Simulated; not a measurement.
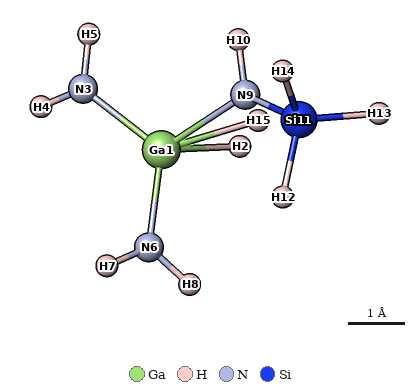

Figure 1. The structure as given in the input (ball-and-stick view, seen at an oblique angle; atoms are numbered from 1 in the order of the input). Sticks mark near contacts. Bond lengths as drawn: Ga–H 1.88 to 1.89 Å, Ga–N 1.83 to 2.01 Å, H–N 1.00 to 1.01 Å, H–Si 1.48 Å and N–Si 1.75 Å.

# Run report: GaSiN3H10, molecular dynamics (part 1 of 5)

GaSiN3H10, computed with RHF/def2-SVP.

It belongs to a series of runs on one base structure; here: dynamics from the highest image of the converged band. Figures and captions count atoms from 1; the log counts them from 0 in places.

### Input
```yaml
crystal:
  periodic: [false, false, false]
  atoms:
    - { symbol: Ga, position_ang: [0.112773, 0.369041, -0.400114] }
    - { symbol: H, position_ang: [-0.303088, 0.15804, 1.426704] }
    - { symbol: "N", position_ang: [1.758178, -0.236303, -0.927771] }
    - { symbol: H, position_ang: [1.871492, -1.183662, -1.235331] }
    - { symbol: H, position_ang: [2.609143, 0.09032, -0.513033] }
    - { symbol: "N", position_ang: [-1.414444, -0.078427, -1.294849] }
    - { symbol: H, position_ang: [-1.448856, -0.154733, -2.292531] }
    - { symbol: H, position_ang: [-2.33387, 0.037525, -0.917844] }
    - { symbol: "N", position_ang: [0.232181, 2.180152, 0.471521] }
    - { symbol: H, position_ang: [1.186292, 2.414648, 0.702497] }
    - { symbol: Si, position_ang: [-0.765558, 3.599518, 0.21685] }
    - { symbol: H, position_ang: [-1.931823, 3.226468, -0.612283] }
    - { symbol: H, position_ang: [-1.260115, 4.154021, 1.500991] }
    - { symbol: H, position_ang: [0.009299, 4.662347, -0.468636] }
    - { symbol: H, position_ang: [-0.133502, 1.156243, 1.285328] }
basis:
  gaussian: { orbitals: def2-SVP }
hamiltonian:
  xc: hf
md:
  timestep: 0.5
  n_steps: 200
  ensemble: nve
  temperature: 300.0
  initial_velocities: maxwell_boltzmann
  seed: 7135
```

Machine: 4 threads of Arm Neoverse V1, 24 GiB of memory available, shared host.

Run as:
```bash
dft run input.yaml --threads 4 --pin off --max-ram 5120MiB --backend cpu --events-out ev --progress --plain --runs-dir out
```

### What the program printed
```
Engine: dft, aarch64-unknown-linux-gnu
Functional definition: HF
  exchange = exact_x
  correlation = 0
1540 factors; integrals over basis functions are off by at most 5.2e-4 eV
mean field evaluation 1: about -64781.1059 eV, gradient 5.0e1 eV
mean field evaluation 2: about -64781.1731 eV, gradient 5.0e1 eV
mean field evaluation 4: about -64786.7747 eV, gradient 3.8e0 eV
mean field evaluation 8: about -64786.8303 eV, gradient 2.7e-4 eV
mean field -64786.83026127 eV, -2380.8720980108 hartree, gradient 1.5e-5 eV, S^2 0.000000; 0 other end points of the search recorded, 0 dependent functions left out
the calculation of the forces begins
reference -64786.83026127 eV, -2380.8720980108 hartree; 38, 38 occupied and 104, 104 virtual orbitals, 1540 factors
md step     0: t =     0.00 fs  T =   300.0 K  F+E_penalty+E_count = -64786.83026127 eV  E_kin = 0.504114 eV  conserved = -64786.32614727 eV  (33 SCF iters)
these checks for a lower state are left out or cut short: starts, cluster_reference, orbital_swaps, neighbouring_geometries, increment
1540 factors; integrals over basis functions are off by at most 5.1e-4 eV
mean field evaluation 16: about -64786.8167 eV, gradient 1.2e-3 eV
mean field -64786.81665524 eV, -2380.8715979986 hartree, gradient 1.9e-5 eV, S^2 0.000000; 0 other end points of the search recorded, 0 dependent functions left out
the calculation of the forces begins
reference -64786.81665524 eV, -2380.8715979986 hartree; 38, 38 occupied and 104, 104 virtual orbitals, 1540 factors
md step     1: t =     0.50 fs  T =   292.1 K  F+E_penalty+E_count = -64786.81665524 eV  E_kin = 0.490815 eV  conserved = -64786.32584038 eV  (33 SCF iters)
[... from here on the SCF iterations and repeated set-up lines of each step are left out, up to the last step ...]
md step     2: t =     1.00 fs  T =   270.8 K  F+E_penalty+E_count = -64786.78032304 eV  E_kin = 0.455127 eV  conserved = -64786.32519565 eV  (33 SCF iters)
md step     3: t =     1.50 fs  T =   242.1 K  F+E_penalty+E_count = -64786.73121304 eV  E_kin = 0.406741 eV  conserved = -64786.32447155 eV  (33 SCF iters)
md step     4: t =     2.00 fs  T =   212.3 K  F+E_penalty+E_count = -64786.68067067 eV  E_kin = 0.356777 eV  conserved = -64786.32389360 eV  (26 SCF iters)
md step     5: t =     2.50 fs  T =   187.0 K  F+E_penalty+E_count = -64786.63783042 eV  E_kin = 0.314228 eV  conserved = -64786.32360270 eV  (26 SCF iters)
md step     6: t =     3.00 fs  T =   168.8 K  F+E_penalty+E_count = -64786.60733627 eV  E_kin = 0.283700 eV  conserved = -64786.32363644 eV  (26 SCF iters)
md step     7: t =     3.50 fs  T =   157.6 K  F+E_penalty+E_count = -64786.58872664 eV  E_kin = 0.264797 eV  conserved = -64786.32392964 eV  (27 SCF iters)
md step     8: t =     4.00 fs  T =   150.7 K  F+E_penalty+E_count = -64786.57751314 eV  E_kin = 0.253191 eV  conserved = -64786.32432206 eV  (28 SCF iters)
md step     9: t =     4.50 fs  T =   144.7 K  F+E_penalty+E_count = -64786.56776421 eV  E_kin = 0.243170 eV  conserved = -64786.32459462 eV  (28 SCF iters)
md step    10: t =     5.00 fs  T =   137.5 K  F+E_penalty+E_count = -64786.55553636 eV  E_kin = 0.230980 eV  conserved = -64786.32455626 eV  (33 SCF iters)
md step    11: t =     5.50 fs  T =   129.5 K  F+E_penalty+E_count = -64786.54172954 eV  E_kin = 0.217554 eV  conserved = -64786.32417567 eV  (27 SCF iters)
md step    12: t =     6.00 fs  T =   124.2 K  F+E_penalty+E_count = -64786.53238295 eV  E_kin = 0.208711 eV  conserved = -64786.32367197 eV  (27 SCF iters)
md step    13: t =     6.50 fs  T =   126.0 K  F+E_penalty+E_count = -64786.53520465 eV  E_kin = 0.211774 eV  conserved = -64786.32343111 eV  (26 SCF iters)
md step    14: t =     7.00 fs  T =   136.9 K  F+E_penalty+E_count = -64786.55376497 eV  E_kin = 0.230038 eV  conserved = -64786.32372685 eV  (26 SCF iters)
md step    15: t =     7.50 fs  T =   154.1 K  F+E_penalty+E_count = -64786.58346924 eV  E_kin = 0.258994 eV  conserved = -64786.32447489 eV  (27 SCF iters)
md step    16: t =     8.00 fs  T =   171.1 K  F+E_penalty+E_count = -64786.61283984 eV  E_kin = 0.287561 eV  conserved = -64786.32527866 eV  (33 SCF iters)
md step    17: t =     8.50 fs  T =   180.8 K  F+E_penalty+E_count = -64786.62946517 eV  E_kin = 0.303747 eV  conserved = -64786.32571776 eV  (33 SCF iters)
md step    18: t =     9.00 fs  T =   179.0 K  F+E_penalty+E_count = -64786.62638523 eV  E_kin = 0.300775 eV  conserved = -64786.32560989 eV  (33 SCF iters)
md step    19: t =     9.50 fs  T =   166.6 K  F+E_penalty+E_count = -64786.60502800 eV  E_kin = 0.279977 eV  conserved = -64786.32505146 eV  (33 SCF iters)
md step    20: t =    10.00 fs  T =   148.5 K  F+E_penalty+E_count = -64786.57388910 eV  E_kin = 0.249587 eV  conserved = -64786.32430236 eV  (33 SCF iters)
md step    21: t =    10.50 fs  T =   131.5 K  F+E_penalty+E_count = -64786.54457195 eV  E_kin = 0.220926 eV  conserved = -64786.32364560 eV  (28 SCF iters)
md step    22: t =    11.00 fs  T =   121.4 K  F+E_penalty+E_count = -64786.52733626 eV  E_kin = 0.204042 eV  conserved = -64786.32329457 eV  (34 SCF iters)
md step    23: t =    11.50 fs  T =   121.6 K  F+E_penalty+E_count = -64786.52768699 eV  E_kin = 0.204339 eV  conserved = -64786.32334753 eV  (28 SCF iters)
md step    24: t =    12.00 fs  T =   131.5 K  F+E_penalty+E_count = -64786.54479683 eV  E_kin = 0.221025 eV  conserved = -64786.32377173 eV  (28 SCF iters)
md step    25: t =    12.50 fs  T =   147.4 K  F+E_penalty+E_count = -64786.57204433 eV  E_kin = 0.247636 eV  conserved = -64786.32440838 eV  (27 SCF iters)
md step    26: t =    13.00 fs  T =   163.4 K  F+E_penalty+E_count = -64786.59957478 eV  E_kin = 0.274572 eV  conserved = -64786.32500271 eV  (33 SCF iters)
md step    27: t =    13.50 fs  T =   174.4 K  F+E_penalty+E_count = -64786.61833442 eV  E_kin = 0.293057 eV  conserved = -64786.32527782 eV  (33 SCF iters)
md step    28: t =    14.00 fs  T =   178.1 K  F+E_penalty+E_count = -64786.62432642 eV  E_kin = 0.299261 eV  conserved = -64786.32506580 eV  (33 SCF iters)
md step    29: t =    14.50 fs  T =   176.5 K  F+E_penalty+E_count = -64786.62105943 eV  E_kin = 0.296615 eV  conserved = -64786.32444396 eV  (33 SCF iters)
md step    30: t =    15.00 fs  T =   175.2 K  F+E_penalty+E_count = -64786.61818415 eV  E_kin = 0.294424 eV  conserved = -64786.32376014 eV  (27 SCF iters)
md step    31: t =    15.50 fs  T =   180.1 K  F+E_penalty+E_count = -64786.62614255 eV  E_kin = 0.302706 eV  conserved = -64786.32343680 eV  (27 SCF iters)
md step    32: t =    16.00 fs  T =   194.1 K  F+E_penalty+E_count = -64786.64985850 eV  E_kin = 0.326207 eV  conserved = -64786.32365194 eV  (33 SCF iters)
md step    33: t =    16.50 fs  T =   215.4 K  F+E_penalty+E_count = -64786.68608471 eV  E_kin = 0.361882 eV  conserved = -64786.32420319 eV  (33 SCF iters)
md step    34: t =    17.00 fs  T =   239.1 K  F+E_penalty+E_count = -64786.72640264 eV  E_kin = 0.401716 eV  conserved = -64786.32468627 eV  (33 SCF iters)
md step    35: t =    17.50 fs  T =   260.9 K  F+E_penalty+E_count = -64786.76327079 eV  E_kin = 0.438460 eV  conserved = -64786.32481034 eV  (33 SCF iters)
md step    36: t =    18.00 fs  T =   279.7 K  F+E_penalty+E_count = -64786.79455595 eV  E_kin = 0.470003 eV  conserved = -64786.32455273 eV  (33 SCF iters)
md step    37: t =    18.50 fs  T =   297.5 K  F+E_penalty+E_count = -64786.82408590 eV  E_kin = 0.499983 eV  conserved = -64786.32410329 eV  (33 SCF iters)
md step    38: t =    19.00 fs  T =   318.5 K  F+E_penalty+E_count = -64786.85887917 eV  E_kin = 0.535161 eV  conserved = -64786.32371823 eV  (33 SCF iters)
md step    39: t =    19.50 fs  T =   346.1 K  F+E_penalty+E_count = -64786.90521761 eV  E_kin = 0.581624 eV  conserved = -64786.32359392 eV  (33 SCF iters)
md step    40: t =    20.00 fs  T =   381.9 K  F+E_penalty+E_count = -64786.96553491 eV  E_kin = 0.641735 eV  conserved = -64786.32380028 eV  (32 SCF iters)
md step    41: t =    20.50 fs  T =   424.3 K  F+E_penalty+E_count = -64787.03724012 eV  E_kin = 0.712975 eV  conserved = -64786.32426474 eV  (33 SCF iters)
md step    42: t =    21.00 fs  T =   469.5 K  F+E_penalty+E_count = -64787.11373232 eV  E_kin = 0.788917 eV  conserved = -64786.32481537 eV  (33 SCF iters)
md step    43: t =    21.50 fs  T =   512.8 K  F+E_penalty+E_count = -64787.18696258 eV  E_kin = 0.861694 eV  conserved = -64786.32526852 eV  (33 SCF iters)
md step    44: t =    22.00 fs  T =   550.3 K  F+E_penalty+E_count = -64787.25021439 eV  E_kin = 0.924700 eV  conserved = -64786.32551439 eV  (34 SCF iters)
md step    45: t =    22.50 fs  T =   579.9 K  F+E_penalty+E_count = -64787.29991498 eV  E_kin = 0.974410 eV  conserved = -64786.32550492 eV  (33 SCF iters)
md step    46: t =    23.00 fs  T =   601.8 K  F+E_penalty+E_count = -64787.33648822 eV  E_kin = 1.011276 eV  conserved = -64786.32521252 eV  (33 SCF iters)
md step    47: t =    23.50 fs  T =   618.9 K  F+E_penalty+E_count = -64787.36468524 eV  E_kin = 1.039998 eV  conserved = -64786.32468742 eV  (33 SCF iters)
md step    48: t =    24.00 fs  T =   635.8 K  F+E_penalty+E_count = -64787.39259092 eV  E_kin = 1.068439 eV  conserved = -64786.32415229 eV  (33 SCF iters)
md step    49: t =    24.50 fs  T =   657.2 K  F+E_penalty+E_count = -64787.42821554 eV  E_kin = 1.104319 eV  conserved = -64786.32389609 eV  (33 SCF iters)
md step    50: t =    25.00 fs  T =   685.1 K  F+E_penalty+E_count = -64787.47526890 eV  E_kin = 1.151245 eV  conserved = -64786.32402383 eV  (33 SCF iters)
md step    51: t =    25.50 fs  T =   718.4 K  F+E_penalty+E_count = -64787.53163697 eV  E_kin = 1.207266 eV  conserved = -64786.32437067 eV  (33 SCF iters)
md step    52: t =    26.00 fs  T =   754.0 K  F+E_penalty+E_count = -64787.59175575 eV  E_kin = 1.267070 eV  conserved = -64786.32468615 eV  (33 SCF iters)
md step    53: t =    26.50 fs  T =   788.8 K  F+E_penalty+E_count = -64787.65034143 eV  E_kin = 1.325497 eV  conserved = -64786.32484399 eV  (33 SCF iters)
md step    54: t =    27.00 fs  T =   821.0 K  F+E_penalty+E_count = -64787.70444834 eV  E_kin = 1.379578 eV  conserved = -64786.32487015 eV  (33 SCF iters)
md step    55: t =    27.50 fs  T =   850.1 K  F+E_penalty+E_count = -64787.75330570 eV  E_kin = 1.428477 eV  conserved = -64786.32482909 eV  (33 SCF iters)
md step    56: t =    28.00 fs  T =   876.4 K  F+E_penalty+E_count = -64787.79747011 eV  E_kin = 1.472745 eV  conserved = -64786.32472543 eV  (33 SCF iters)
md step    57: t =    28.50 fs  T =   901.1 K  F+E_penalty+E_count = -64787.83867632 eV  E_kin = 1.514141 eV  conserved = -64786.32453540 eV  (33 SCF iters)
md step    58: t =    29.00 fs  T =   925.7 K  F+E_penalty+E_count = -64787.87994099 eV  E_kin = 1.555602 eV  conserved = -64786.32433858 eV  (33 SCF iters)
md step    59: t =    29.50 fs  T =   952.0 K  F+E_penalty+E_count = -64787.92408280 eV  E_kin = 1.599708 eV  conserved = -64786.32437461 eV  (33 SCF iters)
md step    60: t =    30.00 fs  T =   979.2 K  F+E_penalty+E_count = -64787.97017565 eV  E_kin = 1.645359 eV  conserved = -64786.32481674 eV  (33 SCF iters)
md step    61: t =    30.50 fs  T =  1003.2 K  F+E_penalty+E_count = -64788.01126857 eV  E_kin = 1.685801 eV  conserved = -64786.32546745 eV  (33 SCF iters)
md step    62: t =    31.00 fs  T =  1018.6 K  F+E_penalty+E_count = -64788.03753373 eV  E_kin = 1.711711 eV  conserved = -64786.32582269 eV  (33 SCF iters)
md step    63: t =    31.50 fs  T =  1022.6 K  F+E_penalty+E_count = -64788.04377940 eV  E_kin = 1.718279 eV  conserved = -64786.32549997 eV  (33 SCF iters)
md step    64: t =    32.00 fs  T =  1017.9 K  F+E_penalty+E_count = -64788.03510454 eV  E_kin = 1.710527 eV  conserved = -64786.32457775 eV  (33 SCF iters)
md step    65: t =    32.50 fs  T =  1012.9 K  F+E_penalty+E_count = -64788.02568767 eV  E_kin = 1.702133 eV  conserved = -64786.32355481 eV  (33 SCF iters)
md step    66: t =    33.00 fs  T =  1016.5 K  F+E_penalty+E_count = -64788.03118864 eV  E_kin = 1.708166 eV  conserved = -64786.32302248 eV  (27 SCF iters)
md step    67: t =    33.50 fs  T =  1033.4 K  F+E_penalty+E_count = -64788.05976363 eV  E_kin = 1.736493 eV  conserved = -64786.32327072 eV  (27 SCF iters)
md step    68: t =    34.00 fs  T =  1061.4 K  F+E_penalty+E_count = -64788.10760245 eV  E_kin = 1.783483 eV  conserved = -64786.32411927 eV  (33 SCF iters)
md step    69: t =    34.50 fs  T =  1092.9 K  F+E_penalty+E_count = -64788.16156370 eV  E_kin = 1.836482 eV  conserved = -64786.32508146 eV  (33 SCF iters)
md step    70: t =    35.00 fs  T =  1119.3 K  F+E_penalty+E_count = -64788.20659477 eV  E_kin = 1.880920 eV  conserved = -64786.32567446 eV  (33 SCF iters)
md step    71: t =    35.50 fs  T =  1135.3 K  F+E_penalty+E_count = -64788.23329962 eV  E_kin = 1.907659 eV  conserved = -64786.32564111 eV  (34 SCF iters)
md step    72: t =    36.00 fs  T =  1140.8 K  F+E_penalty+E_count = -64788.24205459 eV  E_kin = 1.917009 eV  conserved = -64786.32504582 eV  (35 SCF iters)
md step    73: t =    36.50 fs  T =  1141.2 K  F+E_penalty+E_count = -64788.24197318 eV  E_kin = 1.917698 eV  conserved = -64786.32427514 eV  (34 SCF iters)
md step    74: t =    37.00 fs  T =  1143.2 K  F+E_penalty+E_count = -64788.24486526 eV  E_kin = 1.921019 eV  conserved = -64786.32384665 eV  (34 SCF iters)
md step    75: t =    37.50 fs  T =  1150.6 K  F+E_penalty+E_count = -64788.25739968 eV  E_kin = 1.933381 eV  conserved = -64786.32401856 eV  (33 SCF iters)
md step    76: t =    38.00 fs  T =  1162.0 K  F+E_penalty+E_count = -64788.27715900 eV  E_kin = 1.952560 eV  conserved = -64786.32459861 eV  (34 SCF iters)
md step    77: t =    38.50 fs  T =  1172.5 K  F+E_penalty+E_count = -64788.29536631 eV  E_kin = 1.970187 eV  conserved = -64786.32517930 eV  (34 SCF iters)
md step    78: t =    39.00 fs  T =  1176.8 K  F+E_penalty+E_count = -64788.30301711 eV  E_kin = 1.977544 eV  conserved = -64786.32547265 eV  (34 SCF iters)
md step    79: t =    39.50 fs  T =  1172.4 K  F+E_penalty+E_count = -64788.29552241 eV  E_kin = 1.970130 eV  conserved = -64786.32539259 eV  (34 SCF iters)
md step    80: t =    40.00 fs  T =  1160.0 K  F+E_penalty+E_count = -64788.27428623 eV  E_kin = 1.949309 eV  conserved = -64786.32497736 eV  (34 SCF iters)
md step    81: t =    40.50 fs  T =  1143.6 K  F+E_penalty+E_count = -64788.24606520 eV  E_kin = 1.921695 eV  conserved = -64786.32436998 eV  (34 SCF iters)
md step    82: t =    41.00 fs  T =  1128.7 K  F+E_penalty+E_count = -64788.22050340 eV  E_kin = 1.896657 eV  conserved = -64786.32384599 eV  (34 SCF iters)
md step    83: t =    41.50 fs  T =  1120.0 K  F+E_penalty+E_count = -64788.20571342 eV  E_kin = 1.881978 eV  conserved = -64786.32373545 eV  (34 SCF iters)
md step    84: t =    42.00 fs  T =  1118.3 K  F+E_penalty+E_count = -64788.20332072 eV  E_kin = 1.879142 eV  conserved = -64786.32417824 eV  (34 SCF iters)
md step    85: t =    42.50 fs  T =  1119.8 K  F+E_penalty+E_count = -64788.20657140 eV  E_kin = 1.881649 eV  conserved = -64786.32492276 eV  (34 SCF iters)
md step    86: t =    43.00 fs  T =  1118.1 K  F+E_penalty+E_count = -64788.20421316 eV  E_kin = 1.878752 eV  conserved = -64786.32546159 eV  (34 SCF iters)
md step    87: t =    43.50 fs  T =  1108.4 K  F+E_penalty+E_count = -64788.18800419 eV  E_kin = 1.862545 eV  conserved = -64786.32545886 eV  (34 SCF iters)
md step    88: t =    44.00 fs  T =  1090.6 K  F+E_penalty+E_count = -64788.15764905 eV  E_kin = 1.832611 eV  conserved = -64786.32503808 eV  (34 SCF iters)
md step    89: t =    44.50 fs  T =  1067.9 K  F+E_penalty+E_count = -64788.11913658 eV  E_kin = 1.794562 eV  conserved = -64786.32457492 eV  (34 SCF iters)
md step    90: t =    45.00 fs  T =  1044.5 K  F+E_penalty+E_count = -64788.07939370 eV  E_kin = 1.755126 eV  conserved = -64786.32426758 eV  (34 SCF iters)
md step    91: t =    45.50 fs  T =  1023.1 K  F+E_penalty+E_count = -64788.04327825 eV  E_kin = 1.719236 eV  conserved = -64786.32404193 eV  (34 SCF iters)
md step    92: t =    46.00 fs  T =  1006.1 K  F+E_penalty+E_count = -64788.01437742 eV  E_kin = 1.690564 eV  conserved = -64786.32381337 eV  (34 SCF iters)
md step    93: t =    46.50 fs  T =   995.3 K  F+E_penalty+E_count = -64787.99614133 eV  E_kin = 1.672490 eV  conserved = -64786.32365139 eV  (34 SCF iters)
md step    94: t =    47.00 fs  T =   992.2 K  F+E_penalty+E_count = -64787.99092602 eV  E_kin = 1.667233 eV  conserved = -64786.32369303 eV  (34 SCF iters)
md step    95: t =    47.50 fs  T =   996.2 K  F+E_penalty+E_count = -64787.99800969 eV  E_kin = 1.674014 eV  conserved = -64786.32399554 eV  (34 SCF iters)
md step    96: t =    48.00 fs  T =  1004.7 K  F+E_penalty+E_count = -64788.01277675 eV  E_kin = 1.688313 eV  conserved = -64786.32446393 eV  (34 SCF iters)
md step    97: t =    48.50 fs  T =  1013.6 K  F+E_penalty+E_count = -64788.02817550 eV  E_kin = 1.703289 eV  conserved = -64786.32488673 eV  (34 SCF iters)
md step    98: t =    49.00 fs  T =  1019.4 K  F+E_penalty+E_count = -64788.03794978 eV  E_kin = 1.712906 eV  conserved = -64786.32504346 eV  (32 SCF iters)
md step    99: t =    49.50 fs  T =  1020.7 K  F+E_penalty+E_count = -64788.03997308 eV  E_kin = 1.715132 eV  conserved = -64786.32484080 eV  (32 SCF iters)
md step   100: t =    50.00 fs  T =  1019.5 K  F+E_penalty+E_count = -64788.03760514 eV  E_kin = 1.713207 eV  conserved = -64786.32439802 eV  (32 SCF iters)
md step   101: t =    50.50 fs  T =  1019.9 K  F+E_penalty+E_count = -64788.03779028 eV  E_kin = 1.713775 eV  conserved = -64786.32401528 eV  (32 SCF iters)
md step   102: t =    51.00 fs  T =  1025.0 K  F+E_penalty+E_count = -64788.04642317 eV  E_kin = 1.722410 eV  conserved = -64786.32401338 eV  (32 SCF iters)
md step   103: t =    51.50 fs  T =  1034.9 K  F+E_penalty+E_count = -64788.06344900 eV  E_kin = 1.738943 eV  conserved = -64786.32450588 eV  (32 SCF iters)
md step   104: t =    52.00 fs  T =  1045.0 K  F+E_penalty+E_count = -64788.08124764 eV  E_kin = 1.756020 eV  conserved = -64786.32522733 eV  (33 SCF iters)
md step   105: t =    52.50 fs  T =  1049.2 K  F+E_penalty+E_count = -64788.08870298 eV  E_kin = 1.763035 eV  conserved = -64786.32566748 eV  (33 SCF iters)
md step   106: t =    53.00 fs  T =  1043.5 K  F+E_penalty+E_count = -64788.07887291 eV  E_kin = 1.753397 eV  conserved = -64786.32547619 eV  (35 SCF iters)
md step   107: t =    53.50 fs  T =  1029.3 K  F+E_penalty+E_count = -64788.05437039 eV  E_kin = 1.729648 eV  conserved = -64786.32472231 eV  (34 SCF iters)
md step   108: t =    54.00 fs  T =  1013.3 K  F+E_penalty+E_count = -64788.02654151 eV  E_kin = 1.702755 eV  conserved = -64786.32378666 eV  (34 SCF iters)
md step   109: t =    54.50 fs  T =  1003.7 K  F+E_penalty+E_count = -64788.00975600 eV  E_kin = 1.686660 eV  conserved = -64786.32309605 eV  (34 SCF iters)
md step   110: t =    55.00 fs  T =  1006.8 K  F+E_penalty+E_count = -64788.01474107 eV  E_kin = 1.691808 eV  conserved = -64786.32293339 eV  (34 SCF iters)
md step   111: t =    55.50 fs  T =  1024.0 K  F+E_penalty+E_count = -64788.04403156 eV  E_kin = 1.720665 eV  conserved = -64786.32336683 eV  (34 SCF iters)
```

The run behind this (15 atoms in its input) took 6.2 min of wall time on 4 threads of Arm Neoverse V1. The machine was shared, and the program was a development build.
